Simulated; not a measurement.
C12H14Mn (charge +1, triplet)

Input file:

```
crystal:
  periodic: [false, false, false]
  atoms:
    - {symbol: Mn, position_ang: [0.003456, 0.000238, -0.000306]}
    - {symbol: C, position_ang: [0.137484, 1.231846, 1.829830]}
    - {symbol: C, position_ang: [0.306057, 2.711215, 1.944820]}
    - {symbol: C, position_ang: [-1.106622, 0.516802, 1.754807]}
    - {symbol: C, position_ang: [-0.831133, -0.895316, 1.688345]}
    - {symbol: C, position_ang: [0.601748, -1.059300, 1.692721]}
    - {symbol: C, position_ang: [1.188631, 0.254420, 1.761843]}
    - {symbol: H, position_ang: [1.258421, 3.059013, 1.501242]}
    - {symbol: H, position_ang: [0.327577, 2.983708, 3.022908]}
    - {symbol: H, position_ang: [-0.535038, 3.264701, 1.485477]}
    - {symbol: H, position_ang: [-2.103591, 0.977746, 1.742325]}
    - {symbol: H, position_ang: [-1.578019, -1.699098, 1.652534]}
    - {symbol: H, position_ang: [1.148007, -2.011029, 1.661499]}
    - {symbol: H, position_ang: [2.263966, 0.478414, 1.756543]}
    - {symbol: C, position_ang: [-0.140375, -1.231583, -1.829421]}
    - {symbol: C, position_ang: [-0.318652, -2.709913, -1.943163]}
    - {symbol: C, position_ang: [-1.185318, -0.247524, -1.762390]}
    - {symbol: C, position_ang: [-0.590447, 1.062369, -1.694336]}
    - {symbol: C, position_ang: [0.841422, 0.889798, -1.689604]}
    - {symbol: C, position_ang: [1.108246, -0.524267, -1.754925]}
    - {symbol: H, position_ang: [0.526770, -3.268180, -1.497861]}
    - {symbol: H, position_ang: [-0.359533, -2.981105, -3.021009]}
    - {symbol: H, position_ang: [-1.265620, -3.053268, -1.484716]}
    - {symbol: H, position_ang: [-2.262042, -0.464779, -1.756126]}
    - {symbol: H, position_ang: [-1.130889, 2.017435, -1.663294]}
    - {symbol: H, position_ang: [1.593165, 1.689072, -1.654980]}
    - {symbol: H, position_ang: [2.102318, -0.991405, -1.742795]}
basis:
  gaussian: {orbitals: def2-TZVP, fitting: {mean_field: def2-universal-jkfit}, initial_orbitals: start.molden}
total_charge: 1
magnetization: {spin_polarized: true, initial_magnetization: 2}
hamiltonian: {xc: pbe0, dispersion: d4}
scf: {omitted_lower_state_checks: [starts]}
output: {orbitals: {seedname: orbitals}}
```

Launched as:

```sh
dft run in.yaml --threads 2 --pin off --events-out ev --progress --plain --max-ram 32768MiB --backend cuda --devices 0, --max-vram 18GiB
```

Geometry: PBE-D4/def2-SVP; ⟨S²⟩ = 2.09, above the pure value of 2.00.

Computed with an electronic-structure code, UKS PBE0-D4/def2-TZVP.

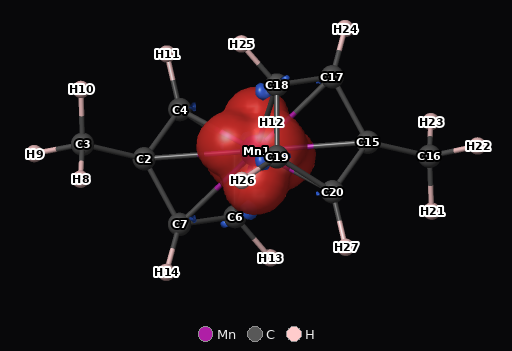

Figure 1. Isosurfaces of the spin density (α minus β) at +0.06 (red) and −0.06 e/Å³ (blue), seen from one side.

### Describe the spin distribution.

The unpaired spin (2 electrons) lies mostly on Mn1 (about 2.2), in electrons by Hirshfeld's partition.

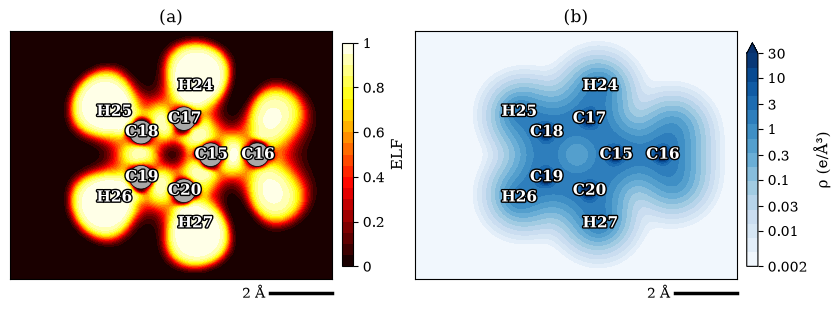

Figure 2. (a) electron localisation function; (b) electron density on the plane of atoms C16, C15 and C17. Grey discs cover the atomic cores in the ELF map.

### Interpret the plot.

The section cuts through C and H sites. C–C (1.44 Å): the density is about 2 e/Å³ at the midpoint; the ELF peaks at about 0.95 between the atoms; a covalent bond. C–H (1.10 Å): the density is about 2 e/Å³ at the midpoint; the ELF climbs to about 1 towards the hydrogen, as it does in any bond to H (an ordinary covalent bond to hydrogen). C–C (1.49 Å): ρ is about 1.7 e/Å³ halfway; the ELF peaks at about 0.95 between the atoms, as expected for a covalent bond.

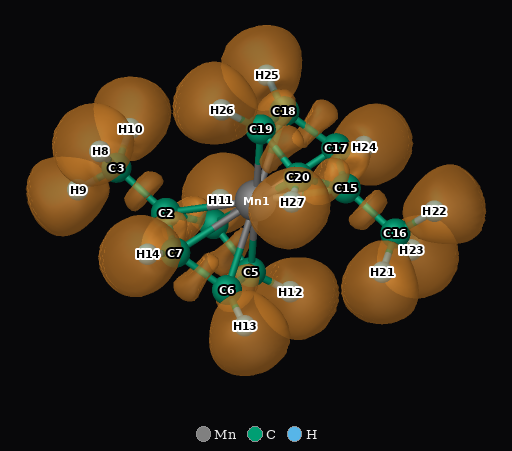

Figure 3. Isosurface of the ELF at 0.8 (orange), seen at a tilt. Only the valence region is drawn (cores and ρ < 0.01 e/Å³ removed).

### Describe the localisation domains.

The ELF exceeds this value in twelve regions between bonded C–C atoms (shared pairs) and 14 regions around hydrogen nuclei.


 C–Mn (2.08 Å): the ELF peaks at about 0.70 in the valence shell of C, 0.7 Å from its nucleus, and is about 0.25 at the midpoint.

Run time: the PBE0-D4/def2-TZVP single point behind this (27 atoms in its input) took 9.5 s on one NVIDIA H100 GPU, with 2 threads of AMD EPYC 7R13. The host and GPU were shared, and the program was a development build.
